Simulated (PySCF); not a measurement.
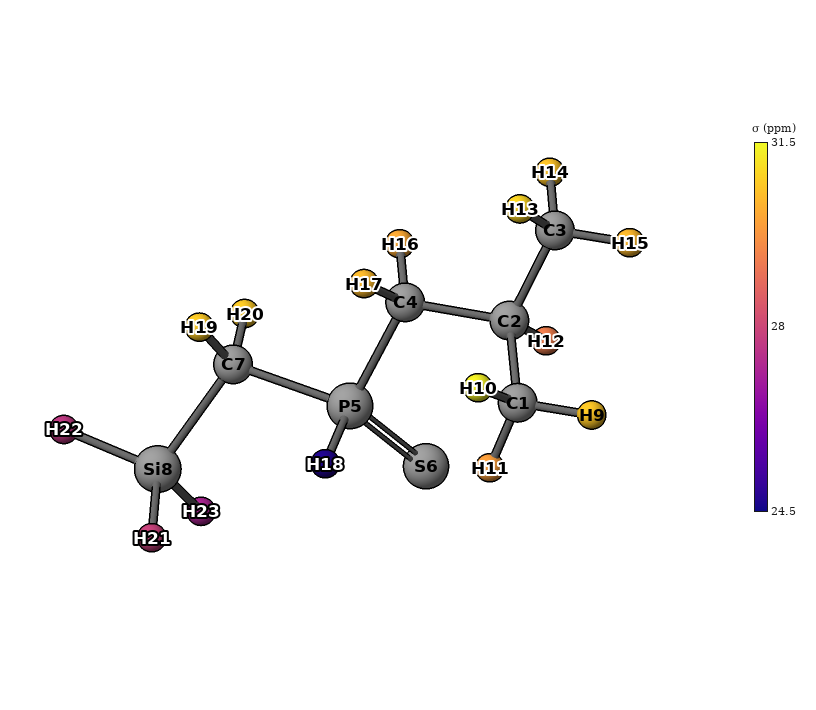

Atoms are coloured by their isotropic NMR shieldings (H only, the others grey). The computed structure is the end point of a GFN2-xTB optimisation. No frequency run is at hand to confirm it as a minimum. Level of theory: GIAO PBE0/pcSseg-1 NMR shielding, non-relativistic, gas phase (PySCF 2.14.0).

### Which H atom is the most shielded (lowest chemical shift)?

H10 (31.35 ppm).

### Which H atom is the least shielded (highest chemical shift)?

H18 (24.73 ppm).

### How wide is the range of H shifts?

6.62 ppm.

List the isotropic NMR shieldings of the H atoms.

```csv
atom,σ (ppm)
H9,30.67
H10,31.35
H11,29.94
H12,29.29
H13,30.91
H14,30.60
H15,30.43
H16,30.16
H17,30.44
H18,24.73
H19,30.73
H20,30.72
H21,27.91
H22,27.69
H23,27.20
```

The geometry is semi-empirical. Around P, Si such bond lengths and angles can be off by a tenth of an ångström or more and by several degrees, and values that hang on the shape move with them.

Run time: the PBE0/pcSseg-1 NMR shielding run behind this (23 atoms in its input) took 58 s on one thread of Arm Neoverse V1, with a peak memory of 1.1 GiB. The host was shared with other jobs, which can slow a run.
